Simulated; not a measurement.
# Single-point calculation, with input and output: Mg3W

The run: single-point calculation of Mg3W (P6₃/mmc, 8 atoms in the cell). Method and program: DFT PBE, scalar-relativistic, plane waves, PAW, no spin polarisation.

The structure was made by swapping elements on the sites of another compound; it need not be a known phase. It belongs to a series of runs on one base structure; here: Na3As type (P6_3/mmc, No. 194). Figures and captions count atoms from 1; the log counts them from 0 in places.

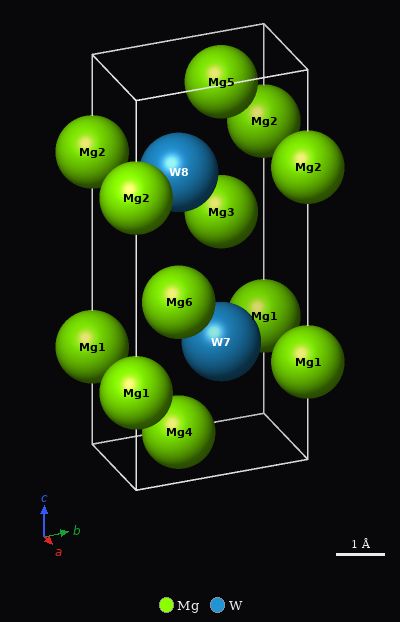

Fig. 1: The input geometry (spheres-only view of the cell of the calculation, seen slightly off an axis; atoms are numbered from 1 in the order of the input).

### The input
```yaml
crystal:
  lattice:
    - [4.7927610615, 0.0, 0.0]
    - [-2.3963805307, 4.1506528335, 0.0]
    - [0.0, 0.0, 8.3730719178]
  atoms:
    - { symbol: Mg, position: [0.0, 0.0, 0.25] }
    - { symbol: Mg, position: [0.0, 0.0, 0.75] }
    - { symbol: Mg, position: [0.3333333333, 0.6666666667, 0.5833] }
    - { symbol: Mg, position: [0.6666666667, 0.3333333333, 0.0833] }
    - { symbol: Mg, position: [0.3333333333, 0.6666666667, 0.9167] }
    - { symbol: Mg, position: [0.6666666667, 0.3333333333, 0.4167] }
    - { symbol: W, position: [0.3333333333, 0.6666666667, 0.25] }
    - { symbol: W, position: [0.6666666667, 0.3333333333, 0.75] }
basis:
  ecutwfc: 420
kpoints:
  mp_grid: { grid: [6, 6, 2] }
hamiltonian:
  xc: pbe
scf:
  occupations: { method: gaussian, width: 0.1 }
  lower_state_search: "off"
output:
  forces: true
  stress: true
  eigenvalues: true
```

Hardware: 1 thread of Arm Neoverse V2, 128 GiB of memory available, shared host.

Launched with:
```bash
dft run input.yaml --threads 1 --pin off --max-ram 2560MiB --backend cpu --events-out ev --progress --plain --runs-dir out
```

### Log
```
Engine: dft, aarch64-unknown-linux-gnu
Pseudopotentials: kind: paw
Pseudopotential: Mg, paw, valence charge 10, recommended cutoff 420 eV (normal), Mg.paw
Pseudopotential: W, paw, valence charge 14, recommended cutoff 420 eV (normal), W.paw
Functional definition: PBE
  parameter kappa = 0.804
  parameter beta = 0.06672455060314922
  exchange = pbe_x(kappa = kappa, mu = beta*pi^2/3)
  correlation = pbe_c(beta = beta)
Crystal: 8 atoms, lattice volume = 166.566 Å³
Basis set: ecut = 420 eV, 3207 PW (Γ), exchange–correlation on 72×72×120 points (8 copies of the dense FFT grid, shifted against one another)
Bands: 53, of which v1, the nominal top of the filled ones, is band 44 counted from 1 (43 counted from 0)
Symmetry: 24 space group operations
Space group: P63/mmc (ITA 194), of the structure as read, at distance tolerance 5.5e-5 Å
k-points: 14 of 72
Non-local potential: Mg, projectors of the file, l = 0: 3, l = 1: 2, l = 2: 1
Non-local potential: W, projectors of the file, l = 0: 3, l = 1: 2, l = 2: 2, l = 3: 1
PAW form: soft (Blöchl's): semilocal exchange-correlation on the pseudo side does not see the compensation charge
PAW one-centre angular grid: Mg, 110 points (default); XC on 64 Gauss nodes
PAW one-centre angular grid: W, 590 points (default); XC on 64 Gauss nodes
Initial density: superposition of atomic densities (neutral atoms: chi_scale 0, normalization atom), corrected by the library's trained network
Initial wavefunctions: pseudopotential atomic-orbital guess
Functional: x = pbe(κ = 0.804, μ = 0.2195149727645171), c = pbe(β = 0.06672455060314922)
SCF iter   1: F=—  HF=-32305.888646 eV  |F-HF|=—  |Δ(HF+E_count)|=         —  Δρ=7.33e-3  dr2=9.04e-2  ethr=1.77e-3  ⟨swp⟩=6.9  Hψ=3078  notcnv=0
preconditioner: auto → Kerker (q_TF=auto, 2.453 Å⁻¹)  [metal: Δε(μ)=0.030 eV  Ē_g=4.038 eV  σ=0.100 eV  W_gap=0.17  n_scr=36 (ndim 8)  ℏωp=14.1 eV  f_vac=0.000  D(μ)=10.84/eV (n_scr^D=122)]
SCF iter   2: F=—  HF=-32305.876967 eV  |F-HF|=—  |Δ(HF+E_count)|=   1.17e-2  Δρ=3.44e-3  dr2=1.99e-2  ethr=1.03e-4  ⟨swp⟩=1.0  Hψ=854  notcnv=0
SCF iter   3: F=—  HF=-32305.874826 eV  |F-HF|=—  |Δ(HF+E_count)|=   2.14e-3  Δρ=7.10e-4  dr2=1.23e-3  ethr=2.26e-5  ⟨swp⟩=2.0  Hψ=811  notcnv=0
SCF iter   4: F=—  HF=-32305.874750 eV  |F-HF|=—  |Δ(HF+E_count)|=   7.59e-5  Δρ=2.00e-4  dr2=1.65e-4  ethr=1.40e-6  ⟨swp⟩=1.9  Hψ=832  notcnv=0
SCF iter   5: F=—  HF=-32305.874719 eV  |F-HF|=—  |Δ(HF+E_count)|=   3.05e-5  Δρ=7.25e-5  dr2=1.40e-5  ethr=1.87e-7  ⟨swp⟩=2.0  Hψ=847  notcnv=0
SCF iter   6: F=—  HF=-32305.874623 eV  |F-HF|=—  |Δ(HF+E_count)|=   9.62e-5  Δρ=1.93e-5  dr2=7.90e-7  ethr=1.59e-8  ⟨swp⟩=2.0  Hψ=834  notcnv=0
SCF iter   7: F=-32305.874623 eV  HF=-32305.874623 eV  |F-HF|=6.37e-8  |Δ(HF+E_count)|=   5.34e-8  Δρ=6.87e-6  dr2=8.21e-8  ethr=1.14e-10  ⟨swp⟩=10.6  Hψ=3308  notcnv=0
SCF 1 converged in 7 iterations: F = -32305.874623 eV  dr2 = 8.21e-8
  greatest PAW one-centre occupation: 1.000 electrons in one spin orbital (limit 2), on the Mg atom at site 1 (counted from 0), in its partial waves of l = 0
```

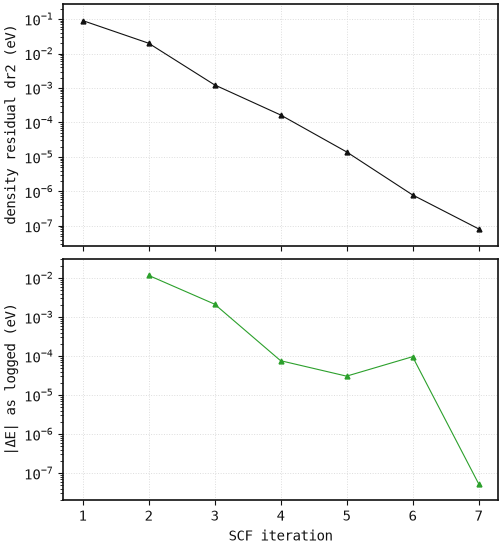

Fig. 2: Convergence of the self-consistent field: density residual dr2 and size of the energy change against the SCF iteration. The residual falls at every step.

```
SCF converged after 7 iterations
Free energy (F): -32305.874623 eV
Harris-Foulkes:  -32305.874623 eV  (|F-HF|=6.37e-8)
Internal energy: -32305.812353 eV  (E = F + TS)
E sigma→0 (E₀):  -32305.843488 eV
Entropy (-TS):   -0.062270 eV (-7.784 meV/atom)
Fermi energy:    8.219623 eV
--- Per-component energies (eV) ---
  E_band       = -2466.109147
  E_kinetic    = 1346.139628
  E_local      = -11537.448058  (includes V_loc(G=0)·N_el)
  E_nonlocal   = 583.419700
  E_hartree    = 4124.560961
  E_xc         = -700.524358
  E_vxc        = -692.645338  (∫ρ·V_xc dr)
  E_paw        = -18878.549373  (= ΣΔE_a)
  E_vpaw       = -414.691997  (= ΣTr[D̂ρ^β])
  E_aug_tail   = -0.000139  (compensation charges beyond the density's cutoff)
  E_ewald      = -7243.410713
  E_smearing   = -0.062270  (= −TS)
  E_closure    = -0.000000  (closes the sum)
  Σ components = -32305.874623   (vs F -32305.874623, Δ=0.00e0)
--- Forces (eV/Å), atoms counted from 1 ---
  atom   1  Mg     0.00000000    -0.00000000     0.00000000
  atom   2  Mg     0.00000000     0.00000000     0.00000000
  atom   3  Mg    -0.00000000    -0.00000000    -0.09773042
  atom   4  Mg     0.00000000     0.00000000    -0.09773042
  atom   5  Mg    -0.00000000    -0.00000000     0.09773042
  atom   6  Mg     0.00000000     0.00000000     0.09773042
  atom   7  W      0.00000000     0.00000000     0.00000000
  atom   8  W     -0.00000000    -0.00000000     0.00000000
  max |Σ_I F_I| component: 1.85e-17 eV/Å
--- Stress (GPa, compression-positive) ---
        0.169439      -0.000000       0.000000
       -0.000000       0.169439       0.000000
        0.000000       0.000000       2.540160
  P = ⅓ Tr σ = 0.9597 GPa (9.597 kbar)
--- Band table (eV; the first three rows and the last of 14) ---
  k-point 0: bands = ["-66.7177", "-66.7154", "-66.7145", "-66.7122", "-66.6669", "-66.6669", "-64.9898", "-64.9898", "-33.4976", "-33.4932", "-33.4758", "-33.4758", "-33.4708", "-33.4708", "-33.4639", "-33.4639", "-33.4632", "-33.4612", "-33.4586", "-33.4586", "-33.4534", "-33.4511", "-33.4103", "-33.4103", "-33.4098", "-33.4098", "-29.2832", "-29.2832", "-29.2831", "-29.2831", "-29.1925", "-29.1903", "1.3676", "2.9400", "4.4640", "6.7193", "6.8952", "6.8952", "7.0324", "7.0324", "7.7563", "7.7753", "7.7753", "8.3549", "8.3549", "10.2773", "10.4112", "10.4112", "11.4478", "11.6045", "11.6045", "12.5209", "13.2901"]
  k-point 1: bands = ["-66.7169", "-66.7169", "-66.7130", "-66.7130", "-66.6669", "-66.6669", "-64.9898", "-64.9898", "-33.4967", "-33.4967", "-33.4738", "-33.4738", "-33.4738", "-33.4738", "-33.4610", "-33.4610", "-33.4607", "-33.4607", "-33.4607", "-33.4607", "-33.4522", "-33.4522", "-33.4100", "-33.4100", "-33.4100", "-33.4100", "-29.2832", "-29.2832", "-29.2832", "-29.2832", "-29.1914", "-29.1914", "1.9135", "1.9135", "5.8870", "5.8870", "6.9276", "6.9276", "6.9276", "6.9276", "8.1117", "8.1117", "8.1117", "8.1117", "8.5452", "8.5452", "10.8280", "10.8280", "10.8280", "10.8280", "11.9503", "11.9503", "13.7557"]
  k-point 2: bands = ["-66.7176", "-66.7156", "-66.7143", "-66.7123", "-66.6669", "-66.6669", "-64.9899", "-64.9898", "-33.4978", "-33.4939", "-33.4764", "-33.4749", "-33.4720", "-33.4711", "-33.4641", "-33.4639", "-33.4638", "-33.4608", "-33.4591", "-33.4583", "-33.4517", "-33.4508", "-33.4101", "-33.4098", "-33.4097", "-33.4097", "-29.2841", "-29.2839", "-29.2831", "-29.2830", "-29.1923", "-29.1904", "1.6358", "3.2232", "4.6263", "6.4324", "6.6939", "6.8841", "7.0407", "7.2442", "7.4209", "7.5924", "7.6247", "8.4137", "8.4465", "9.4931", "9.9005", "10.2301", "10.3906", "11.3346", "11.7405", "12.1375", "12.9930"]
  k-point 13: bands = ["-66.7165", "-66.7165", "-66.7134", "-66.7134", "-66.6668", "-66.6668", "-64.9899", "-64.9899", "-33.4986", "-33.4986", "-33.4762", "-33.4762", "-33.4729", "-33.4729", "-33.4640", "-33.4640", "-33.4620", "-33.4620", "-33.4572", "-33.4572", "-33.4492", "-33.4492", "-33.4111", "-33.4111", "-33.4077", "-33.4077", "-29.2863", "-29.2863", "-29.2834", "-29.2834", "-29.1912", "-29.1912", "4.5049", "4.5049", "4.7857", "4.7857", "5.2463", "5.2463", "7.1273", "7.1273", "7.3314", "7.3314", "8.1987", "8.1987", "8.2196", "8.2196", "8.8886", "8.8886", "9.4046", "9.4046", "11.9210", "11.9210", "13.1883"]
```

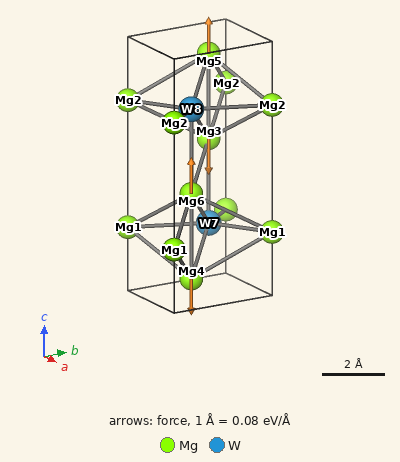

Fig. 3: Forces on the atoms as orange arrows (ball-and-stick view of the cell of the calculation, seen slightly off an axis; atoms are numbered from 1 in the order of the input). The largest act on Mg3, Mg4, Mg5, Mg6 (0.10 eV/Å). The geometry is not a stationary point of this energy.

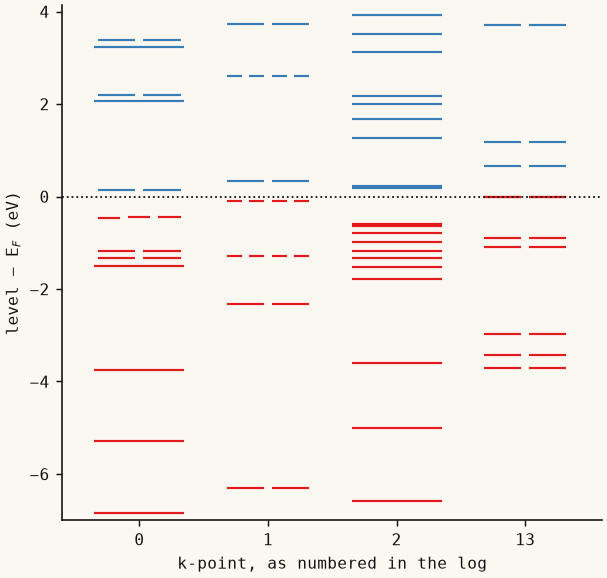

Fig. 4: Kohn–Sham levels near the Fermi level (dotted) at the few k-points that the log prints; levels within 0.02 eV of each other stand side by side. The system is metallic on the full mesh.

### Summary

| quantity | value |
| --- | --- |
| outcome | converged |
| space group (tolerance 0.01 Å) | P6₃/mmc (194) |
| electrons treated | 88 |
| free energy | −32305.8746 eV |
| Fermi energy | 8.220 eV |
| gap on the k-point mesh | none (metallic) |
| pressure | 0.96 GPa |
| largest force (length of the vector) | 0.098 eV/Å |
| wall time | 5.8 s |
| peak memory | 0.42 GiB |

Spin–orbit coupling is left out, which matters for W.
